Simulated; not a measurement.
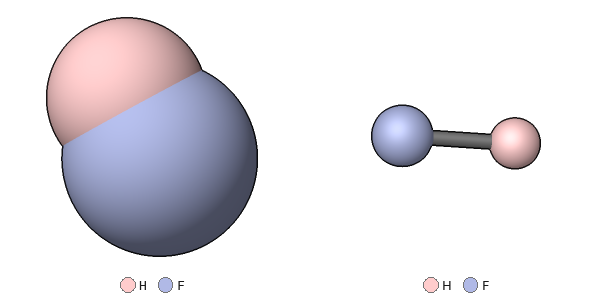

Two views of one molecule.

Computed geometry: PBE0-D4/def2-TZVP optimisation.

Describe the molecule.

The molecule is HF. The point group is C∞v.

Run time: the PBE0-D4/def2-TZVP relaxation behind this (2 atoms in its input) took 0.6 s of wall time on 4 threads of Arm Neoverse N1. The host was shared, and the program was a development build.
